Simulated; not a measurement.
**H5NSSiZn (SMILES [NH2+]1[SiH2][S][ZnH-]1): density, localisation and related maps**

Input file:

```
crystal:
  periodic: [false, false, false]
  atoms:
    - {symbol: "N", position_ang: [-0.736196, -0.673008, 1.262947]}
    - {symbol: S, position_ang: [1.558344, 0.283342, -0.494789]}
    - {symbol: Si, position_ang: [-0.481647, 0.498558, -0.106197]}
    - {symbol: Zn, position_ang: [1.378154, -1.225934, 1.227595]}
    - {symbol: H, position_ang: [-1.373178, -1.444526, 1.061953]}
    - {symbol: H, position_ang: [-1.044438, -0.254801, 2.141316]}
    - {symbol: H, position_ang: [-0.919034, 1.835559, 0.397126]}
    - {symbol: H, position_ang: [-1.408805, 0.077256, -1.199424]}
    - {symbol: H, position_ang: [2.023509, -2.266371, 2.180108]}
basis:
  gaussian: {orbitals: def2-TZVPD}
hamiltonian: {xc: pbe0}
output: {forces: true, orbitals: {seedname: orbitals}}
```

Command:

```sh
dft run input.yaml --threads 2 --pin off --max-ram 4350MiB --events-out events.jsonl --progress --plain --runs-dir runs
```

Geometry: PBE0-D3(BJ)/def2-SVP.

Computed with isolated molecule in a Gaussian basis; Kohn-Sham density functional theory, functional PBE0.

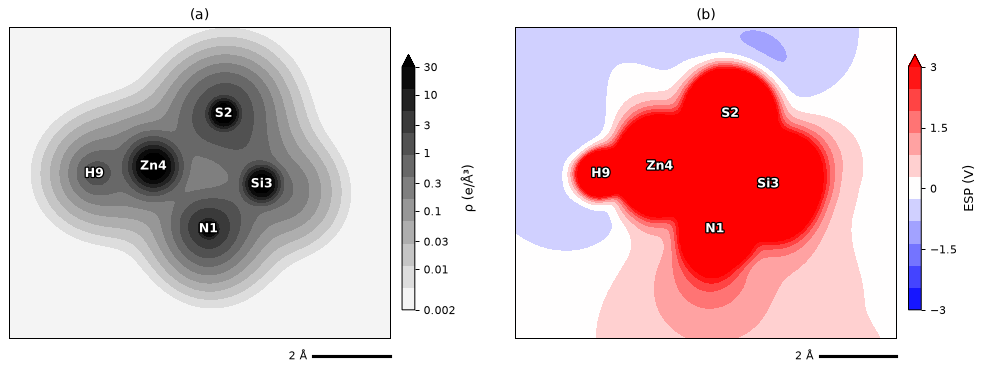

Figure 1. (a) electron density; (b) electrostatic potential on the plane of atoms Si3, N1 and Zn4.

### Read the bonding off the picture.

Atoms in the plane: N, S, Si, Zn and H.
Si–N (1.82 Å): the density is about 0.94 e/Å³ at the midpoint.
Si–S (2.09 Å): ρ at the midpoint is about 0.89 e/Å³.
Zn–N (2.19 Å): the density is about 0.41 e/Å³ at the midpoint.
Zn–S (2.30 Å): ρ is about 0.54 e/Å³ halfway.
Zn–H (1.55 Å): the density is about 1.1 e/Å³ at the midpoint.
In this plane, outside the dense part of the molecule, the potential is most negative (−0.9 V) near S2.

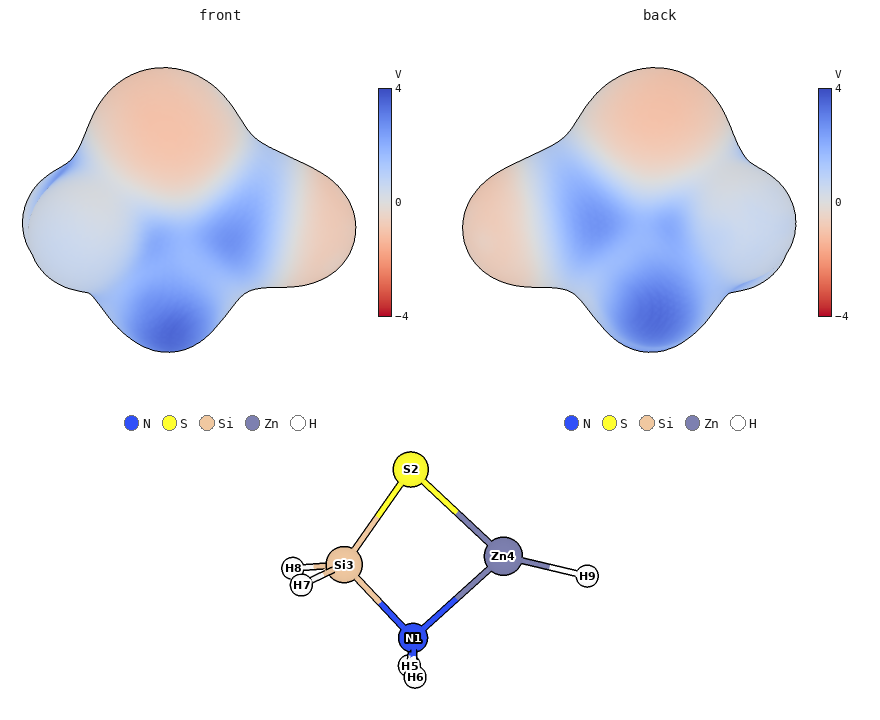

Figure 2. The molecular electrostatic potential painted on the density surface at 0.004 e/bohr³, seen from the front and from behind; red is negative and blue positive. The bare structure is drawn below in the same view.

### Describe the electrostatic potential map.

The most negative region (about −1.0 V, or −23 kcal/mol for a unit charge) lies over S2, the most positive (about +3.4 V, or +78 kcal/mol for a unit charge) over H5 and H6.

### What dipole moment does the calculation give?

Its dipole moment is 4.10 D.

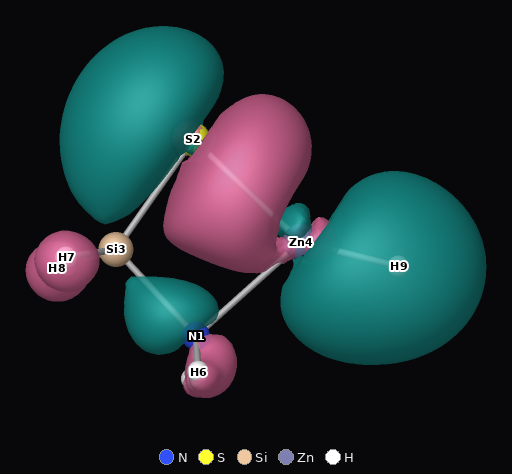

Figure 3. The HOMO−1 at ±0.06 Å⁻³ᐟ² (teal and pink are the two phases), seen across its widest extent.

### Describe this orbital and give its energy.

By Hirshfeld shares it lies mainly on S2 (about 45 %), H9 (about 25 %) and Zn4 (about 20 %). Its energy is −7.71 eV.

Timing: the run behind this (9 atoms in its input) took 10 s of wall time on 2 threads of Arm Neoverse V1. The host was shared, so the time is rough. The program was a development build.
